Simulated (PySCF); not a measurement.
**AlF3: density, localisation and related maps**

The calculation's input:

```
{"job": {"kind": "sp", "xc": "PBE0", "basis": "def2-TZVP", "d3": "d3bj", "grid": 2}, "charge": 0, "multiplicity": 1}
F     -0.815298    -1.420323    -0.011407
Al     0.005554     0.002653    -0.011373
F      1.648311     0.003453    -0.011152
F     -0.818424     1.423788    -0.011531
```

Run with:

```sh
OMP_NUM_THREADS=1 python redox_run.py task.json out
```

Geometry: PBE0-D3(BJ)/def2-SVP.

These are results of DFT single point, gas phase, functional PBE0 in PySCF, not measurements.

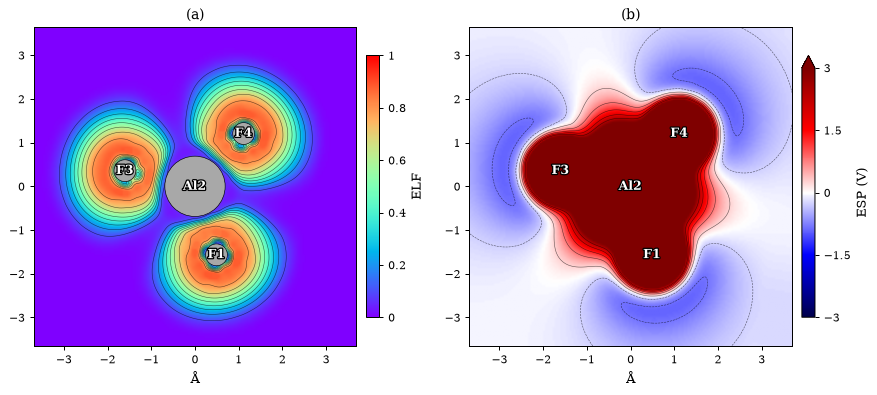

Figure 1. (a) ELF; (b) electrostatic potential on the molecular plane. Grey discs cover the atomic cores in the ELF map.

Q: What does the map show?

A:
- The plane passes through F and Al nuclei.
- Al–F (1.64 Å): the ELF peaks at about 0.85 in the valence shell of F, 0.5 Å from its nucleus, and is about 0.35 at the midpoint.
- The ELF also peaks beside F1, F3 and F4, away from the bonds: lone-pair regions.
- In this plane, outside the dense part of the molecule, the potential is most negative (−0.9 V) near F1, F3 and F4.

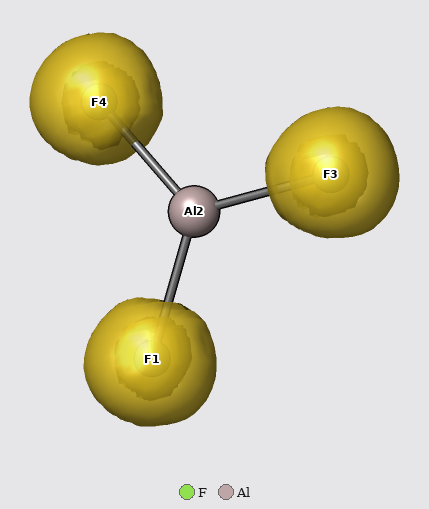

Figure 2. Isosurface of the ELF at 0.8 (yellow), seen at a tilt. Only the valence region is drawn (cores and ρ < 0.01 e/Å³ removed).

Q: Describe the localisation domains.

A: At this value the surface marks out three regions wrapped around F (the valence shell of each).

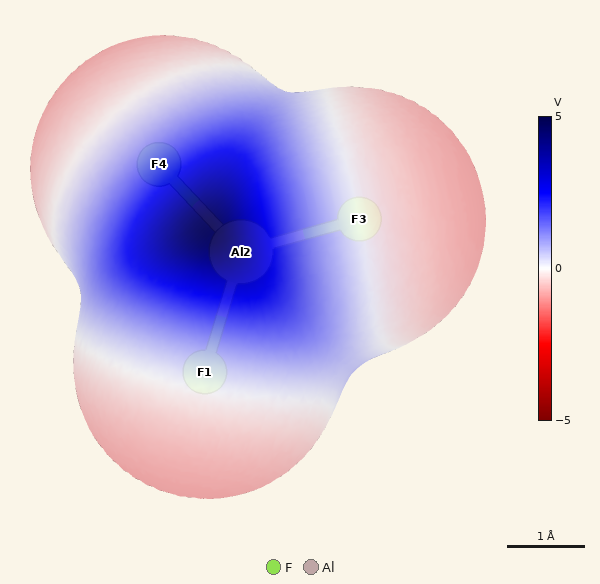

Figure 3. The electrostatic potential painted on the density surface at 0.001 e/bohr³, seen at a tilt; the colour scale runs from red (negative) to blue (positive).

Q: Where is the surface potential most negative and most positive?

A: The most negative region (about −0.8 V) lies over F1, F3 and F4, the most positive (about +4.7 V) over Al2.

Q: What dipole moment does the calculation give?

A: Its dipole moment is zero.

The PySCF run behind this (4 atoms in its input) took 2.5 s (wall time) on one thread of Arm Neoverse V2, with a peak memory of 0.44 GiB. The host was shared, so the time is rough.
